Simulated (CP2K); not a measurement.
# MP2/ccGRB-D (core potential, ngrids 4) run of CHClF2 (difluorochloromethane)

What is the vertical ionisation energy of CHClF2 (difluorochloromethane) at MP2/ccGRB-D (core potential, ngrids 4)? 

Program for the calculation: CP2K 2026.2.

1 further run of the same task is left out (it didn't finish).

### 1 The molecule

The species is CHClF2 (5 atoms), meant as a singlet with charge 0. SMILES: `FC(F)Cl`. Geometry: relaxed at PBE0-D4/def2-TZVP.

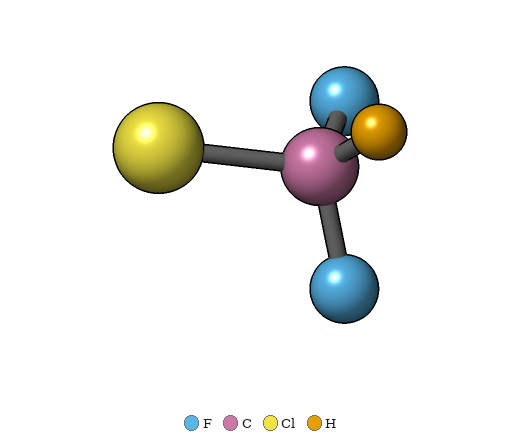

The structure, seen from a chosen angle (fluorine blue, carbon pink, chlorine yellow, hydrogen amber).

### 2 The energy at MP2/ccGRB-D (core potential, ngrids 4)

The input, molecule.pdb:

```
HETATM    1 F    MOL A   1       0.039  -0.568   1.222  1.00  0.00           F
HETATM    2 C    MOL A   1       0.109   0.024   0.028  1.00  0.00           C
HETATM    3 F    MOL A   1       0.844  -0.746  -0.777  1.00  0.00           F
HETATM    4 Cl   MOL A   1      -1.511   0.209  -0.641  1.00  0.00          CL
HETATM    5 H    MOL A   1       0.569   1.008   0.126  1.00  0.00           H
END
```

The input, molecule.inp:

```
&GLOBAL
  PROJECT molecule
  RUN_TYPE ENERGY
  PRINT_LEVEL MEDIUM
&END

&FORCE_EVAL
  METHOD Quickstep
  &DFT
    BASIS_SET_FILE_NAME BASIS_ccGRB_UZH
    POTENTIAL_FILE_NAME POTENTIAL_UZH
    CHARGE 0
    MULTIPLICITY 1
    &QS
      METHOD GPW
      EPS_DEFAULT 1.0E-10
    &END
    &MGRID
      CUTOFF 350
      REL_CUTOFF 40
      NGRIDS 4
    &END
    &POISSON
      PERIODIC NONE
      POISSON_SOLVER WAVELET
    &END
    &SCF
      SCF_GUESS ATOMIC
      EPS_SCF 1.0E-06
      MAX_SCF 80
      ADDED_MOS 5
      &DIAGONALIZATION
        ALGORITHM STANDARD
      &END
      &MIXING
        METHOD DIRECT_P_MIXING
        ALPHA 0.4
      &END
    &END
    &XC
      &XC_FUNCTIONAL NONE
      &END
      &HF
        FRACTION 1
        &SCREENING
          EPS_SCHWARZ 1.0E-09
          SCREEN_ON_INITIAL_P F
        &END
        &INTERACTION_POTENTIAL
          POTENTIAL_TYPE COULOMB
        &END
        &MEMORY
          MAX_MEMORY 1050
        &END
      &END
      &WF_CORRELATION
        &MP2
          METHOD DIRECT_CANONICAL
        &END
        MEMORY 900
      &END
    &END
    &PRINT
      &MOMENTS
        PERIODIC F
        REFERENCE COM
        MAX_MOMENT 1
      &END
      &MO ON
        ENERGIES T
        OCCUPATION_NUMBERS T
        NDIGITS 6
        &EACH
          QS_SCF 0
        &END
        ADD_LAST NUMERIC
      &END
      &HIRSHFELD OFF
      &END
    &END
  &END
  &SUBSYS
    &CELL
      ABC [angstrom] 9.4 9.4 9.4
      PERIODIC NONE
    &END
    &TOPOLOGY
      COORD_FILE_NAME molecule.pdb
      COORD_FILE_FORMAT PDB
      CONN_FILE_FORMAT OFF
      &CENTER_COORDINATES
      &END
    &END
    &KIND F
      BASIS_SET ccGRB-D-q7
      POTENTIAL GTH-PBE0-q7
    &END
    &KIND C
      BASIS_SET ccGRB-D-q4
      POTENTIAL GTH-PBE0-q4
    &END
    &KIND Cl
      BASIS_SET ccGRB-D-q7
      POTENTIAL GTH-PBE0-q7
    &END
    &KIND H
      BASIS_SET ccGRB-D-q1
      POTENTIAL GTH-PBE0-q1
    &END
  &END
&END
```

Started as:

```bash
$ OMP_NUM_THREADS=1 cp2k.psmp molecule.inp > molecule.out
```

Log, shortened:

```text
CP2K| version string:                                       CP2K version 2026.2
[...]
 GLOBAL| Method name                                                        CP2K
[...]
 GLOBAL| Run type                                                         ENERGY
[...]
 DFT| Spin restricted Kohn-Sham (RKS) calculation                            RKS
 DFT| Multiplicity                                                             1
[...]
 DFT| Charge                                                                   0
[...]
 QS| Method:                                                                 GPW
[...]
 QS| Density cutoff [a.u.]:                                                175.0
[...]
 QS| Relative density cutoff [a.u.]:                                        20.0
[...]
                             - Atoms:                                          5
[...]
                             - Spherical basis functions:                     57
[...]
 Number of electrons:                                                         26
[...]
     1 P_Mix/Diag. 0.40E+00    2.0     1.21361259       -68.8831738218 -6.89E+01
[...]
    16 DIIS/Diag.  0.26E-06    0.4     0.00000022       -68.6316877222 -1.05E-12
  *** SCF run converged in    16 steps ***
[...]
  Overlap energy of the core charge distribution:               0.00000035831115
  Self energy of the core charge distribution:               -179.33552821905224
  Core Hamiltonian energy:                                     48.86529893456547
  Hartree energy:                                              75.19964885040395
  Exchange-correlation energy:                                  0.00000000000000
  Hartree-Fock Exchange energy:                               -13.36110764645977
  Total energy:                                               -68.63168772223142
[...]
                     Mulliken Population Analysis
 #  Atom  Element  Kind  Atomic population                           Net charge
       1     F        1          7.177367                             -0.177367
       2     C        2          3.609085                              0.390915
       3     F        1          7.177412                             -0.177412
       4     CL       3          7.125363                             -0.125363
       5     H        4          0.910774                              0.089226
 # Total charge                             26.000000                 -0.000000
[...]
  Dipole moment [Debye]
    X=  0.6375062E+00 Y=  0.1576953E+01 Z=  0.1166849E+00  Total=      1.7049373
[...]
 ENERGY| Total FORCE_EVAL ( QS ) energy [hartree]            -69.234619093451698
[...]
```

It took 11 s on 1 thread of Arm Neoverse V1, shared host; peak memory 0.53 GiB.

### 3 The doublet cation, same level

molecule.pdb is that of step 2.

The input, qs.inp:

```
&GLOBAL
  PROJECT_NAME qs
  RUN_TYPE ENERGY
  PRINT_LEVEL MEDIUM
&END GLOBAL

&FORCE_EVAL
  METHOD QS
  &DFT
    BASIS_SET_FILE_NAME BASIS_ccGRB_UZH
    POTENTIAL_FILE_NAME POTENTIAL_UZH
    CHARGE 1
    MULTIPLICITY 2
    SPIN_POLARIZED T
    &QS
      METHOD GPW
      EPS_DEFAULT 1.0E-10
    &END QS
    ! real-space grids
    &MGRID
      CUTOFF 350
      REL_CUTOFF 40
      NGRIDS 4
    &END MGRID
    ! cluster boundary conditions
    &POISSON
      PERIODIC NONE
      POISSON_SOLVER WAVELET
    &END POISSON
    &SCF
      SCF_GUESS ATOMIC
      EPS_SCF 1.0E-06
      MAX_SCF 40
      &OT
        MINIMIZER CG
        PRECONDITIONER FULL_SINGLE_INVERSE
        LINESEARCH 3PNT
      &END OT
      &OUTER_SCF
        EPS_SCF 1.0E-06
        MAX_SCF 10
      &END OUTER_SCF
    &END SCF
    &XC
      &XC_FUNCTIONAL NONE
      &END XC_FUNCTIONAL
      &HF
        FRACTION 1
        &SCREENING
          EPS_SCHWARZ 1.0E-09
        &END SCREENING
        &MEMORY
          MAX_MEMORY 1050
        &END MEMORY
      &END HF
      ! correlation from orbitals
      &WF_CORRELATION
        &MP2
          METHOD DIRECT_CANONICAL
        &END MP2
        MEMORY 900
      &END WF_CORRELATION
    &END XC
    &PRINT
      &MOMENTS
        PERIODIC F
        REFERENCE COM
        MAX_MOMENT 1
      &END MOMENTS
      &MO_CUBES
        NLUMO 1
        NHOMO -1
        WRITE_CUBE F
      &END MO_CUBES
      &HIRSHFELD OFF
      &END HIRSHFELD
    &END PRINT
  &END DFT
  &SUBSYS
    &CELL
      ABC 9.4 9.4 9.4
      PERIODIC NONE
    &END CELL
    &TOPOLOGY
      COORD_FILE_NAME molecule.pdb
      COORD_FILE_FORMAT PDB
      CONN_FILE_FORMAT OFF
      &CENTER_COORDINATES
      &END CENTER_COORDINATES
    &END TOPOLOGY
    &KIND F
      BASIS_SET ccGRB-D-q7
      POTENTIAL GTH-PBE0-q7
    &END KIND
    &KIND C
      BASIS_SET ccGRB-D-q4
      POTENTIAL GTH-PBE0-q4
    &END KIND
    &KIND Cl
      BASIS_SET ccGRB-D-q7
      POTENTIAL GTH-PBE0-q7
    &END KIND
    &KIND H
      BASIS_SET ccGRB-D-q1
      POTENTIAL GTH-PBE0-q1
    &END KIND
  &END SUBSYS
&END FORCE_EVAL
```

Started as:

```bash
$ OMP_NUM_THREADS=1 cp2k.psmp -i qs.inp > qs.out 2>&1
```

Log, shortened:

```text
CP2K| version string:                                       CP2K version 2026.2
[...]
 GLOBAL| Method name                                                        CP2K
[...]
 GLOBAL| Run type                                                         ENERGY
[...]
 DFT| Spin unrestricted (spin-polarized) Kohn-Sham calculation               UKS
 DFT| Multiplicity                                                             2
[...]
 DFT| Charge                                                                   1
[...]
 QS| Method:                                                                 GPW
[...]
 QS| Density cutoff [a.u.]:                                                175.0
[...]
 QS| Relative density cutoff [a.u.]:                                        20.0
[...]
                             - Atoms:                                          5
[...]
                             - Spherical basis functions:                     57
[...]
 Number of electrons:                                                         13
[...]
     1 OT CG       0.64E-01    1.8     0.09844427       -65.5661005017 -6.56E+01
[...]
    15 OT CG       0.54E+00    0.6     0.00000060       -68.2069085090 -5.31E-10
  *** SCF run converged in    15 steps ***
[...]
  Overlap energy of the core charge distribution:               0.00000035831115
  Self energy of the core charge distribution:               -179.33552821905224
  Core Hamiltonian energy:                                     48.41760647678053
  Hartree energy:                                              75.75546820961857
  Exchange-correlation energy:                                  0.00000000000000
  Hartree-Fock Exchange energy:                               -13.04445533463249
  Total energy:                                               -68.20690850897448
[...]
  Dipole moment [Debye]
    X= -0.2696829E+01 Y=  0.3148822E+01 Z= -0.1366191E+01  Total=      4.3651399
[...]
 HOMO - LUMO gap [eV] :   12.203343
[...]
 ENERGY| Total FORCE_EVAL ( QS ) energy [hartree]            -68.782663262471075
[...]
```

It took 2.5 min on 1 thread of Arm Neoverse V1, shared host; peak memory 0.56 GiB.

### 4 Summary of results

Level: MP2/ccGRB-D (core potential, ngrids 4).

| quantity | value |
| --- | --- |
| singlet CHClF2: total energy | -69.23462 Eh |
| singlet CHClF2: dipole moment (of the density that the program reports) | 1.70 D |
| singlet CHClF2: HOMO energy (Hartree–Fock orbitals) | -13.13 eV |
| singlet CHClF2: LUMO energy (Hartree–Fock orbitals) | 4.66 eV |
| singlet CHClF2: HOMO–LUMO gap (Hartree–Fock orbitals) | 17.79 eV |
| singlet CHClF2: correlation energy | -602.9 mEh |
| doublet cation: total energy | -68.78266 Eh |
| doublet cation: HOMO energy (Hartree–Fock orbitals) (highest over α and β) | -22.31 eV |
| doublet cation: LUMO energy (Hartree–Fock orbitals) (lowest over α and β) | -10.11 eV |
| doublet cation: correlation energy | -575.8 mEh |
| doublet cation: ⟨S²⟩ of the reference determinant | 0.759 |
| vertical ionisation energy (to the doublet cation) | 12.298 eV |

What this shows: The vertical ionisation energy comes to 12.30 eV (284 kcal/mol).
